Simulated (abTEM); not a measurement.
# Electron beams through CsCdCl₃ along [001]

CsCdCl₃ (space group Pm3̄m, No. 221); a = 5.314 Å. A parallel beam of 200 keV electrons enters along [001]; the intensities behind ever thicker crystals come from a multislice simulation (abTEM), averaged over 3 snapshots of vibrating atoms. Each diffracted beam stands for itself alone; its equivalents by symmetry are as strong.

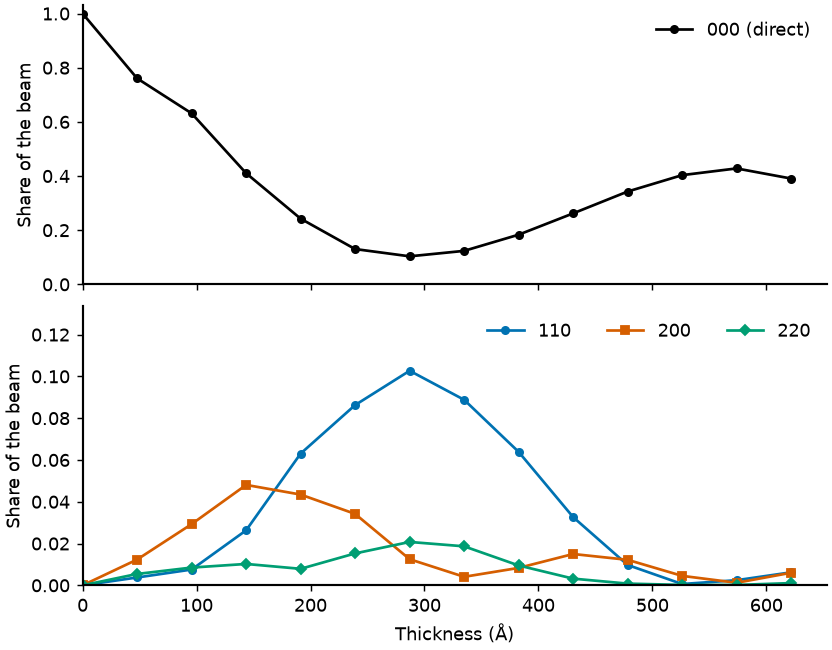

The direct beam falls to 10 % near 287 Å and is back at 43 % near 574 Å. This swing comes from repeated scattering: what leaves the direct beam returns to it further down. The strongest diffracted beam, 110, reaches 10.3 % at 287 Å. The potential includes the change by bonding. With free atoms instead, the largest difference among the thicknesses shown is on 000 at 430 Å: 33.5 instead of 26.2 %. The points lie 48 Å apart, so quicker swings would not show. The run says nothing on whether this crystal structure is the stable one.

Cost of the run (abTEM, diffraction pattern, CsCdCl3): 61 s of wall time on 1 thread of AMD EPYC 7B13 (Zen 3), shared host.
